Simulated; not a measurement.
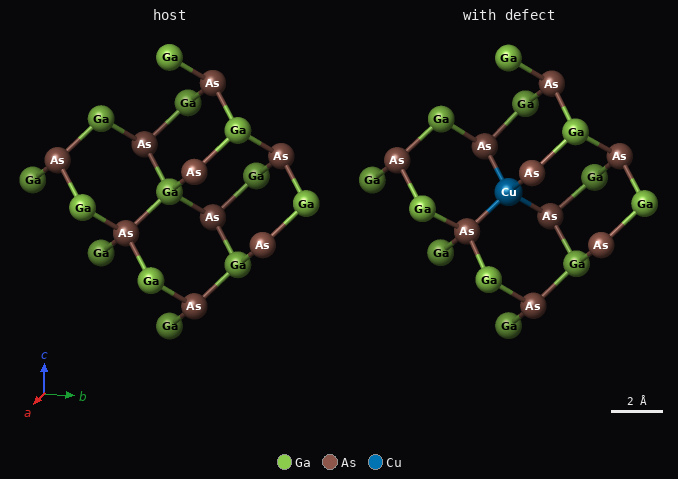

Left: perfect GaAs. Right: the same region with one point defect, after relaxing the atoms in a supercell of 128 sites. A ball-and-stick model of the atoms within 6.0 Å of one point, in a slice 4.2 Å thick across the line of sight, seen from a free direction.

Method: DFT, PBEsol, PAW, plane waves. Settings: plane-wave cutoff 420 eV; k-point mesh 1 × 1 × 1; mesh shifted by (0.25, 0.25, 0.25); no spin polarisation. Fermi-Dirac smearing of 0.01 eV. A uniform background neutralises the charged cell. The axes drawn are those of the host's conventional cell.

Question: Which defect is it?

Answer: A gallium atom is replaced by copper.

The charge state of the cell is −2.

Question: What does the relaxation do around it?

Answer: In the host the Ga atom has 4 As at 2.45 Å; the Cu atom ends with 4 As at 2.33 to 2.34 Å. Of the host's atoms, an arsenic atom moves furthest from its site, by 0.13 Å.

Limits of the set-up: the cell is charged, on a uniform background, and energies carry no finite-size correction.

Timing: the PBEsol relaxation behind this (128 atoms in its input) took 11 s of wall time on one NVIDIA GB200 GPU, with 8 threads of Arm Neoverse V2. The machine was shared, so the time is rough. The program was a development build.
